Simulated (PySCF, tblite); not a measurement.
# C3H5BrS: a rotation path, then NMR shifts on frames

How do NMR shifts of C3H5BrS (`C=C(Br)SC`) change as the atoms move?

Programs: tblite 0.8.0 and PySCF 2.14.0, with density-fitted response routines of our own. Each step states its level of theory. These are calculated values for one molecule in the gas phase, unless marked as measured. Atoms count from 0, in the outputs and in this text.

**1. The starting structure**

10 atoms, charge 0, multiplicity 1; geometry from: GFN2-xTB.

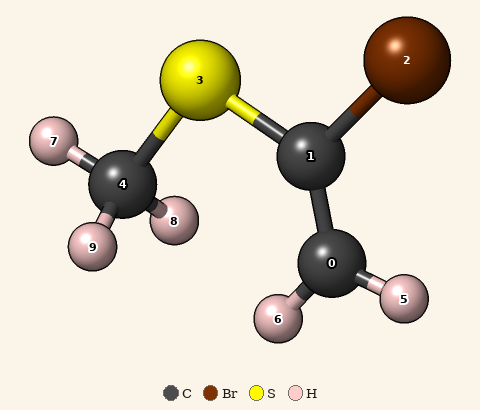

As it starts; carbon dark grey, bromine brown, sulfur yellow, hydrogen pink, atoms numbered.

**2. The rotation path with GFN2-xTB**

Job settings and geometry (Å):

```
{"job": {"kind": "neb", "xc": "GFN2-xTB", "basis": "xTB", "atoms": [2, 1, 3, 4], "turn": 120}, "charge": 0, "multiplicity": 1}
C      1.450526    -0.390592     0.191776
C      0.937347     0.768136    -0.189888
Br     2.060131     2.246387    -0.621603
S     -0.743402     1.224772    -0.385684
C     -1.621263    -0.310011     0.015005
H      2.514604    -0.527829     0.262681
H      0.831848    -1.231775     0.446049
H     -2.676459    -0.090022    -0.114084
H     -1.320195    -1.094796    -0.672398
H     -1.424254    -0.589615     1.045618
```

With the program's defaults for keys left out, this is: GFN2-xTB climbing-image nudged elastic band, gas phase.

Run with:

```sh
OMP_NUM_THREADS=1 python probes_run.py task.json out
```

The driver reads the jobs from task.json and runs them one after another.

Log:

```text
image   E - E0 / eV
  0       0.0000
  1       0.0224
  2       0.0730
  3       0.1145
  4       0.1268
  5       0.1012
  6       0.0564
  7       0.0297
  8       0.0192
```

Hardware: 1 thread of Intel Xeon Platinum 8559C, shared host.

The final band, with the dihedral Br2–C1–S3–C4:

| image | dihedral (°) | energy (eV) | energy (kcal/mol) |
| --- | --- | --- | --- |
| 0 | 178 | 0.000 | 0.0 |
| 1 | 197 | 0.022 | 0.5 |
| 2 | 216 | 0.073 | 1.7 |
| 3 | 236 | 0.114 | 2.6 |
| 4 | 256 | 0.127 | 2.9 |
| 5 | 275 | 0.101 | 2.3 |
| 6 | 293 | 0.056 | 1.3 |
| 7 | 310 | 0.030 | 0.7 |
| 8 | 326 | 0.019 | 0.4 |

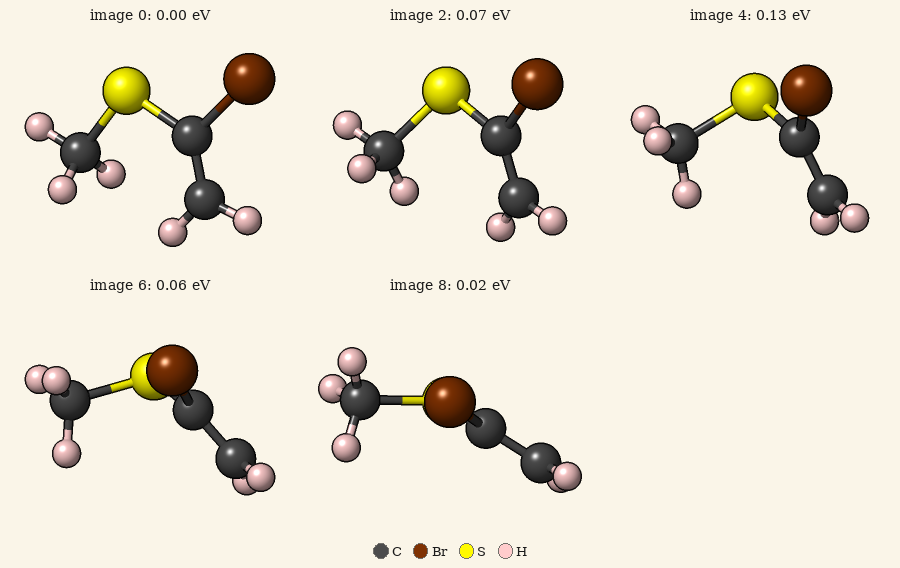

Images along the band.

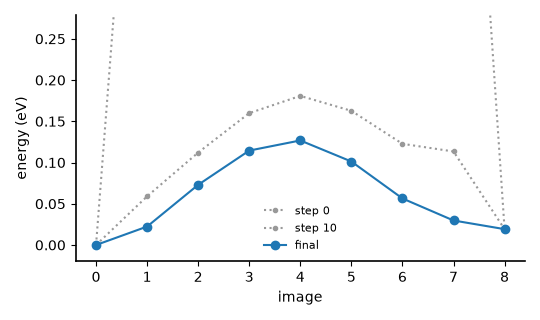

Energy along the band, early and final.

**3. NMR shieldings: image 0, PBE0/pcSseg-1**

Job settings and geometry (Å):

```
{"job": {"kind": "nmr", "xc": "PBE0", "basis": "pcSseg-1", "pop": false}, "charge": 0, "multiplicity": 1}
C      1.450500    -0.390600     0.191800
C      0.937300     0.768100    -0.189900
Br     2.060100     2.246400    -0.621600
S     -0.743400     1.224800    -0.385700
C     -1.621300    -0.310000     0.015000
H      2.514600    -0.527800     0.262700
H      0.831800    -1.231800     0.446000
H     -2.676500    -0.090000    -0.114100
H     -1.320200    -1.094800    -0.672400
H     -1.424300    -0.589600     1.045600
```

Method: GIAO PBE0/pcSseg-1 NMR shielding, non-relativistic, gas phase.

Log:

```text
coarse grid: 41552 points
cycle   1  E = -3088.7182996997  dE = -6.886e-01  |g| = 7.548e-01  |ddm| = 3.131e+00
cycle   2  E = -3088.6917512059  dE =  2.655e-02  |g| = 5.922e-01  |ddm| = 6.230e-01
cycle   3  E = -3088.7341360819  dE = -4.238e-02  |g| = 2.854e-01  |ddm| = 6.118e-01
cycle   4  E = -3088.7550704861  dE = -2.093e-02  |g| = 5.355e-02  |ddm| = 2.863e-01
cycle   5  E = -3088.7555327837  dE = -4.623e-04  |g| = 1.268e-02  |ddm| = 5.340e-02
cycle   6  E = -3088.7555747803  dE = -4.200e-05  |g| = 3.491e-03  |ddm| = 1.966e-02
cycle   7  E = -3088.7555779138  dE = -3.133e-06  |g| = 9.485e-04  |ddm| = 4.833e-03
final grid: 85304 points
cycle   8  E = -3088.7556027383  dE =  7.180e-08  |g| = 1.136e-03  |ddm| = 2.746e-03
cycle   9  E = -3088.7556025223  dE =  2.160e-07  |g| = 1.461e-03  |ddm| = 3.114e-03
cycle  10  E = -3088.7556030581  dE = -5.358e-07  |g| = 1.520e-04  |ddm| = 1.758e-03
cycle  11  E = -3088.7556030644  dE = -6.214e-09  |g| = 1.595e-05  |ddm| = 1.854e-04
cycle  12  E = -3088.7556030644  dE = -5.321e-11  |g| = 2.747e-06  |ddm| = 1.707e-05
converged SCF energy = -3088.7556030644

GIAO shielding tensors (ppm)
atom      isotropic    diamagn.    paramagn.     s11        s22        s33       span
  0 C       73.129     253.173    -180.045    -28.139     91.521    156.003    184.142
  1 C       31.973     256.614    -224.641    -66.647     65.341     97.223    163.870
  2 Br    1878.893    3120.412   -1241.519   1335.136   1395.549   2905.994   1570.857
  3 S      437.168    1054.933    -617.765    239.756    365.479    706.269    466.513
  4 C      164.311     252.098     -87.787    151.315    157.703    183.914     32.599
  5 H       26.033      29.192      -3.159     22.884     23.026     32.189      9.304
  6 H       26.629      32.192      -5.563     23.824     24.124     31.938      8.115
  7 H       29.606      28.731       0.875     24.773     26.463     37.584     12.811
  8 H       29.404      30.712      -1.308     24.639     27.345     36.228     11.588
  9 H       29.376      30.687      -1.311     24.566     27.234     36.327     11.762
```

Wall time 11 s (1 thread of Intel Xeon Platinum 8559C, shared host); peak memory 0.66 GiB.

The references, computed at this level on geometries of the same kind, shield at (ppm): 1H TMS 31.72, 13C TMS 186.9, 33S CS2 504, 79Br HBr 2622. Their shielding less the atom's gives the shift. The references are single molecules in the gas phase. Each atom is listed at this fixed geometry, with no averaging over motion; a spectrum would average atoms that exchange fast.

| atoms | environment | σ (ppm) | δ (ppm) |
| --- | --- | --- | --- |
| C1 | fully substituted alkene carbon | 32.0 | 155.0 |
| C0 | terminal =CH2 carbon | 73.1 | 113.8 |
| C4 | methyl carbon bonded to S | 164.3 | 22.6 |
| H5 | hydrogen on a terminal =CH2 carbon | 26.03 | 5.68 |
| H6 | hydrogen on a terminal =CH2 carbon | 26.63 | 5.09 |
| H9 | hydrogen on a methyl carbon bonded to S | 29.38 | 2.34 |
| H8 | hydrogen on a methyl carbon bonded to S | 29.40 | 2.31 |
| H7 | hydrogen on a methyl carbon bonded to S | 29.61 | 2.11 |
| Br2 | bromine bonded to C | 1879 | 743 |
| S3 | sulfide sulfur | 437 | 67 |

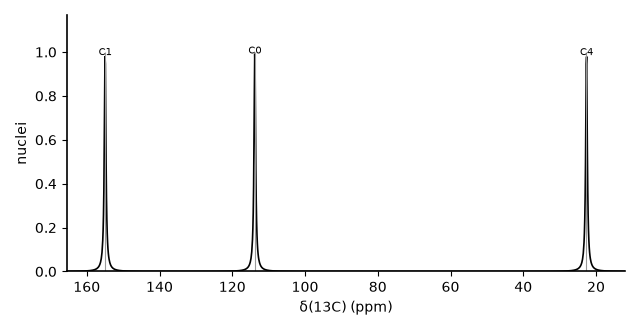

13C lines at the computed shifts, without couplings. Lines are broadened to a width of 0.53 ppm (Lorentzian).

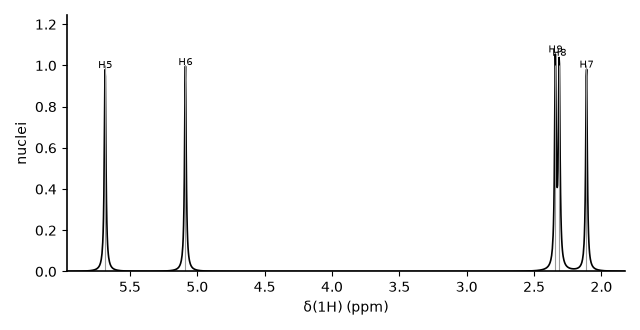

1H lines at the computed shifts, without couplings. Lines are broadened to a width of 0.01 ppm (Lorentzian).

**4. Shielding tensors: image 2, PBE0/pcSseg-1**

Job settings and geometry (Å):

```
{"job": {"kind": "nmr", "xc": "PBE0", "basis": "pcSseg-1", "pop": false}, "charge": 0, "multiplicity": 1}
C      1.511800    -0.450200     0.008000
C      0.942100     0.712100    -0.262900
Br     1.933200     2.338000    -0.100000
S     -0.706000     0.992000    -0.822000
C     -1.648000    -0.257700     0.101900
H      2.528900    -0.505000     0.353600
H      0.987200    -1.380500    -0.120600
H     -2.685400    -0.106500    -0.181200
H     -1.335100    -1.261700    -0.163900
H     -1.519900    -0.075800     1.164500
```

Method: GIAO PBE0/pcSseg-1 NMR shielding, non-relativistic, gas phase.

Log:

```text
coarse grid: 41552 points
cycle   1  E = -3088.7163295645  dE = -7.106e-01  |g| = 7.492e-01  |ddm| = 3.107e+00
cycle   2  E = -3088.6921518375  dE =  2.418e-02  |g| = 5.791e-01  |ddm| = 6.093e-01
cycle   3  E = -3088.7305936232  dE = -3.844e-02  |g| = 2.880e-01  |ddm| = 5.982e-01
cycle   4  E = -3088.7517642586  dE = -2.117e-02  |g| = 5.413e-02  |ddm| = 2.864e-01
cycle   5  E = -3088.7522490783  dE = -4.848e-04  |g| = 1.227e-02  |ddm| = 5.427e-02
cycle   6  E = -3088.7522886497  dE = -3.957e-05  |g| = 3.267e-03  |ddm| = 1.916e-02
cycle   7  E = -3088.7522914152  dE = -2.765e-06  |g| = 9.429e-04  |ddm| = 4.659e-03
final grid: 85304 points
cycle   8  E = -3088.7523013431  dE =  8.379e-08  |g| = 1.132e-03  |ddm| = 2.694e-03
cycle   9  E = -3088.7523011144  dE =  2.287e-07  |g| = 1.465e-03  |ddm| = 3.148e-03
cycle  10  E = -3088.7523016659  dE = -5.515e-07  |g| = 1.450e-04  |ddm| = 1.769e-03
cycle  11  E = -3088.7523016714  dE = -5.507e-09  |g| = 1.512e-05  |ddm| = 1.726e-04
cycle  12  E = -3088.7523016715  dE = -4.729e-11  |g| = 6.292e-06  |ddm| = 1.779e-05
converged SCF energy = -3088.7523016715

GIAO shielding tensors (ppm)
atom      isotropic    diamagn.    paramagn.     s11        s22        s33       span
  0 C       62.200     252.746    -190.546    -50.491     86.245    150.847    201.338
  1 C       28.006     256.557    -228.551    -69.470     64.516     88.971    158.442
  2 Br    1789.995    3120.743   -1330.747   1140.075   1378.651   2851.259   1711.183
  3 S      441.781    1055.007    -613.226    242.045    355.097    728.202    486.157
  4 C      161.239     251.057     -89.819    140.048    158.354    185.315     45.267
  5 H       25.580      29.178      -3.597     21.848     23.108     31.785      9.937
  6 H       26.114      31.452      -5.338     22.979     23.821     31.544      8.565
  7 H       29.691      28.767       0.924     24.942     26.426     37.705     12.762
  8 H       29.205      30.806      -1.601     24.287     27.474     35.855     11.568
  9 H       29.071      30.107      -1.036     23.851     27.933     35.430     11.579
```

Wall time 11 s (1 thread of Intel Xeon Platinum 8559C, shared host); peak memory 0.81 GiB.

Key values: δ C1 158.9, C0 124.7, C4 25.7, Br2 832, H5 6.14, H6 5.60 ppm.

**5. Nuclear shieldings: image 4, PBE0/pcSseg-1**

Job settings and geometry (Å):

```
{"job": {"kind": "nmr", "xc": "PBE0", "basis": "pcSseg-1", "pop": false}, "charge": 0, "multiplicity": 1}
C      1.660400    -0.513500    -0.166000
C      0.927000     0.576000    -0.290000
Br     1.547900     2.250600     0.411500
S     -0.646700     0.615900    -1.114600
C     -1.693500    -0.140700     0.170500
H      2.611900    -0.503800     0.337900
H      1.324100    -1.450100    -0.576700
H     -2.708100    -0.087400    -0.212000
H     -1.404900    -1.175500     0.328600
H     -1.609300     0.433100     1.088300
```

Method: GIAO PBE0/pcSseg-1 NMR shielding, non-relativistic, gas phase.

Log:

```text
coarse grid: 41552 points
cycle   1  E = -3088.7178370590  dE = -7.397e-01  |g| = 7.403e-01  |ddm| = 3.088e+00
cycle   2  E = -3088.6978552885  dE =  1.998e-02  |g| = 5.545e-01  |ddm| = 5.971e-01
cycle   3  E = -3088.7301947557  dE = -3.234e-02  |g| = 2.860e-01  |ddm| = 5.873e-01
cycle   4  E = -3088.7508331209  dE = -2.064e-02  |g| = 5.572e-02  |ddm| = 2.842e-01
cycle   5  E = -3088.7513755692  dE = -5.424e-04  |g| = 1.129e-02  |ddm| = 5.421e-02
cycle   6  E = -3088.7514092224  dE = -3.365e-05  |g| = 2.781e-03  |ddm| = 1.744e-02
cycle   7  E = -3088.7514112365  dE = -2.014e-06  |g| = 9.041e-04  |ddm| = 4.038e-03
final grid: 85304 points
cycle   8  E = -3088.7513995000  dE =  1.122e-07  |g| = 1.126e-03  |ddm| = 2.475e-03
cycle   9  E = -3088.7513992153  dE =  2.847e-07  |g| = 1.514e-03  |ddm| = 3.060e-03
cycle  10  E = -3088.7513998335  dE = -6.182e-07  |g| = 1.468e-04  |ddm| = 1.717e-03
cycle  11  E = -3088.7513998385  dE = -5.034e-09  |g| = 1.916e-05  |ddm| = 1.596e-04
cycle  12  E = -3088.7513998386  dE = -5.139e-11  |g| = 9.197e-06  |ddm| = 2.633e-05
converged SCF energy = -3088.7513998386

GIAO shielding tensors (ppm)
atom      isotropic    diamagn.    paramagn.     s11        s22        s33       span
  0 C       45.982     252.410    -206.428    -67.251     73.496    131.701    198.952
  1 C       24.652     256.336    -231.684    -71.055     66.444     78.567    149.622
  2 Br    1774.723    3121.425   -1346.701   1069.900   1392.465   2861.806   1791.906
  3 S      421.371    1055.311    -633.940    177.638    356.869    729.606    551.968
  4 C      158.251     249.913     -91.662    132.667    157.741    184.344     51.678
  5 H       25.331      29.281      -3.950     21.469     23.084     31.439      9.969
  6 H       25.462      30.384      -4.922     21.288     23.987     31.113      9.825
  7 H       29.685      28.766       0.919     25.050     26.315     37.690     12.640
  8 H       29.239      30.356      -1.116     24.486     27.577     35.655     11.170
  9 H       28.803      29.575      -0.772     23.773     28.399     34.239     10.466
```

Wall time 11 s (1 thread of Intel Xeon Platinum 8559C, shared host); peak memory 0.81 GiB.

This run: δ C1 162.3, C0 140.9, C4 28.7, Br2 847, H5 6.39, H6 6.25 ppm.

**6. Shielding tensors: image 6, PBE0/pcSseg-1**

Job settings and geometry (Å):

```
{"job": {"kind": "nmr", "xc": "PBE0", "basis": "pcSseg-1", "pop": false}, "charge": 0, "multiplicity": 1}
C      1.861400    -0.544300    -0.316300
C      0.891900     0.348800    -0.257900
Br     1.077800     1.923000     0.829300
S     -0.608400     0.200800    -1.180300
C     -1.765000     0.009900     0.210600
H      2.785400    -0.421900     0.221600
H      1.742300    -1.428000    -0.918800
H     -2.760600    -0.025600    -0.218500
H     -1.544600    -0.919200     0.728900
H     -1.671200     0.861200     0.879000
```

Level: GIAO PBE0/pcSseg-1 NMR shielding, non-relativistic, gas phase.

Log:

```text
coarse grid: 41552 points
cycle   1  E = -3088.7216778054  dE = -7.273e-01  |g| = 7.422e-01  |ddm| = 3.099e+00
cycle   2  E = -3088.7010189590  dE =  2.066e-02  |g| = 5.578e-01  |ddm| = 5.933e-01
cycle   3  E = -3088.7348921822  dE = -3.387e-02  |g| = 2.802e-01  |ddm| = 5.972e-01
cycle   4  E = -3088.7545576092  dE = -1.967e-02  |g| = 5.723e-02  |ddm| = 2.800e-01
cycle   5  E = -3088.7551371144  dE = -5.795e-04  |g| = 1.132e-02  |ddm| = 5.586e-02
cycle   6  E = -3088.7551715628  dE = -3.445e-05  |g| = 2.652e-03  |ddm| = 1.706e-02
cycle   7  E = -3088.7551733299  dE = -1.767e-06  |g| = 9.531e-04  |ddm| = 3.933e-03
final grid: 85304 points
cycle   8  E = -3088.7551516428  dE =  1.587e-07  |g| = 1.252e-03  |ddm| = 2.802e-03
cycle   9  E = -3088.7551512123  dE =  4.305e-07  |g| = 1.758e-03  |ddm| = 3.399e-03
cycle  10  E = -3088.7551520681  dE = -8.558e-07  |g| = 1.403e-04  |ddm| = 1.967e-03
cycle  11  E = -3088.7551520725  dE = -4.379e-09  |g| = 1.736e-05  |ddm| = 1.614e-04
cycle  12  E = -3088.7551520726  dE = -4.911e-11  |g| = 9.841e-06  |ddm| = 2.468e-05
converged SCF energy = -3088.7551520726

GIAO shielding tensors (ppm)
atom      isotropic    diamagn.    paramagn.     s11        s22        s33       span
  0 C       50.762     252.093    -201.330    -58.535     79.140    131.682    190.217
  1 C       26.475     257.151    -230.675    -66.499     69.634     76.292    142.791
  2 Br    1886.202    3122.052   -1235.850   1135.743   1625.594   2897.269   1761.526
  3 S      405.928    1055.434    -649.506    169.002    358.606    690.176    521.174
  4 C      161.741     250.295     -88.553    143.548    157.043    184.633     41.085
  5 H       25.653      29.519      -3.866     21.411     23.272     32.276     10.865
  6 H       25.358      30.224      -4.866     21.413     23.878     30.782      9.369
  7 H       29.702      28.753       0.949     25.149     26.249     37.707     12.559
  8 H       29.407      29.973      -0.567     24.791     27.076     36.353     11.562
  9 H       28.730      29.475      -0.745     23.351     29.798     33.041      9.689
```

Wall time 11 s (1 thread of Intel Xeon Platinum 8559C, shared host); peak memory 0.82 GiB.

This run: δ C1 160.4, C0 136.2, C4 25.2, Br2 736, H6 6.36, H5 6.06 ppm.

**7. Shielding tensors: image 8, PBE0/pcSseg-1**

Job settings and geometry (Å):

```
{"job": {"kind": "nmr", "xc": "PBE0", "basis": "pcSseg-1", "pop": false}, "charge": 0, "multiplicity": 1}
C      2.029100    -0.523600    -0.448000
C      0.905900     0.111700    -0.151000
Br     0.898100     1.460200     1.209900
S     -0.591900    -0.163900    -1.038500
C     -1.864700     0.139300     0.222900
H      2.960000    -0.298800     0.041800
H      2.033000    -1.287500    -1.205300
H     -2.807300    -0.132100    -0.241600
H     -1.679300    -0.490400     1.087800
H     -1.874000     1.189700     0.499500
```

Method: GIAO PBE0/pcSseg-1 NMR shielding, non-relativistic, gas phase.

Log:

```text
coarse grid: 41552 points
cycle   1  E = -3088.7182398874  dE = -7.141e-01  |g| = 7.532e-01  |ddm| = 3.089e+00
cycle   2  E = -3088.6888539230  dE =  2.939e-02  |g| = 5.989e-01  |ddm| = 6.449e-01
cycle   3  E = -3088.7334554937  dE = -4.460e-02  |g| = 2.872e-01  |ddm| = 6.430e-01
cycle   4  E = -3088.7542914543  dE = -2.084e-02  |g| = 5.715e-02  |ddm| = 2.768e-01
cycle   5  E = -3088.7548442527  dE = -5.528e-04  |g| = 1.211e-02  |ddm| = 5.593e-02
cycle   6  E = -3088.7548829457  dE = -3.869e-05  |g| = 3.244e-03  |ddm| = 1.762e-02
cycle   7  E = -3088.7548856202  dE = -2.675e-06  |g| = 1.080e-03  |ddm| = 4.503e-03
final grid: 85304 points
cycle   8  E = -3088.7548934304  dE =  2.354e-07  |g| = 1.441e-03  |ddm| = 2.955e-03
cycle   9  E = -3088.7548928335  dE =  5.969e-07  |g| = 2.050e-03  |ddm| = 3.825e-03
cycle  10  E = -3088.7548939986  dE = -1.165e-06  |g| = 1.612e-04  |ddm| = 2.245e-03
cycle  11  E = -3088.7548940049  dE = -6.261e-09  |g| = 1.443e-05  |ddm| = 1.880e-04
cycle  12  E = -3088.7548940049  dE = -3.274e-11  |g| = 7.996e-06  |ddm| = 2.181e-05
converged SCF energy = -3088.7548940049

GIAO shielding tensors (ppm)
atom      isotropic    diamagn.    paramagn.     s11        s22        s33       span
  0 C       62.222     250.917    -188.695    -46.183     90.333    142.517    188.700
  1 C       30.678     257.306    -226.628    -62.890     71.087     83.837    146.727
  2 Br    1947.734    3122.577   -1174.843   1312.204   1679.977   2851.021   1538.818
  3 S      424.265    1055.401    -631.136    228.993    338.192    705.611    476.618
  4 C      163.119     250.520     -87.400    143.939    163.908    181.511     37.573
  5 H       25.894      29.444      -3.550     21.446     23.439     32.797     11.351
  6 H       25.777      30.043      -4.267     22.141     23.832     31.357      9.216
  7 H       29.805      28.574       1.232     24.849     26.443     38.124     13.274
  8 H       29.374      29.765      -0.390     24.971     27.238     35.914     10.943
  9 H       28.824      29.534      -0.710     23.693     28.932     33.847     10.154
```

Run time: 11 s. Hardware: 1 thread of Intel Xeon Platinum 8559C, shared host; peak memory 0.81 GiB.

In short: δ C1 156.2, C0 124.7, C4 23.8, Br2 674, H6 5.94, H5 5.82 ppm.

**8. Side by side: NMR shifts**

Shifts (ppm) of some atoms, chosen among heavy atoms and hydrogens apart, with basis size and wall time:

| frame | C1 | C0 | C4 | H5 | H6 | Br2 | S3 | functions | time |
| --- | --- | --- | --- | --- | --- | --- | --- | --- | --- |
| image 0 | 155.0 | 113.8 | 22.6 | 5.68 | 5.09 | 743 | 67 | 141 | 11 s |
| image 2 | 158.9 | 124.7 | 25.7 | 6.14 | 5.60 | 832 | 62 | 141 | 11 s |
| image 4 | 162.3 | 140.9 | 28.7 | 6.39 | 6.25 | 847 | 82 | 141 | 11 s |
| image 6 | 160.4 | 136.2 | 25.2 | 6.06 | 6.36 | 736 | 98 | 141 | 11 s |
| image 8 | 156.2 | 124.7 | 23.8 | 5.82 | 5.94 | 674 | 79 | 141 | 11 s |

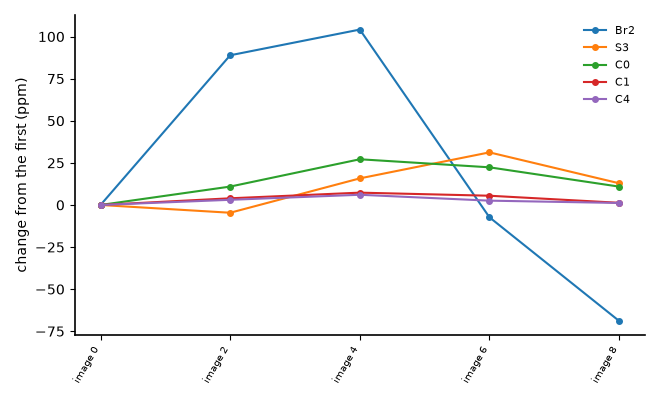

How five of the tabulated atoms move from run to run.

**9. Summary of results**

| quantity | value |
| --- | --- |
| barrier | 0.127 eV (2.9 kcal/mol) at image 4 |
| end to end (GFN2-xTB) | 0.019 eV |
| 13C shifts against TMS (PBE0/pcSseg-1, image 0) | 155.0, 113.8, 22.6 ppm |
| 1H shifts against TMS (PBE0/pcSseg-1, image 0) | 5.68, 5.09, 2.34, 2.31, 2.11 ppm |
| 79Br shifts against HBr (PBE0/pcSseg-1, image 0) | 743 ppm |
| 33S shifts against CS2 (PBE0/pcSseg-1, image 0) | 67 ppm |
| range of the shift of Br2 | 674 to 847 ppm |

What this shows: Along the band the dihedral turns by 148°, and the top (dihedral 256°) lies 2.9 kcal/mol above the start (GFN2-xTB, rough), so at room temperature this motion is fast. Ends this close can change order at a higher level. The top was not checked by a frequency run. C1 stands next to heavy halogen, whose spin-orbit shielding this run leaves out, so the computed shift lies too far downfield, most of all for carbon beside Br or I. Shifts at one fixed geometry are not the observed spectrum, which averages over the motion. In the first frame run (image 0): The widest tensor belongs to Br2: span 1571 ppm, with a paramagnetic part of -1242 ppm. Across the 5 runs the shift of Br2 moves most, between 674 (image 8) and 847 ppm (image 4). Spin-orbit coupling is left out, which matters for shieldings and couplings at and beside the heavy atoms.
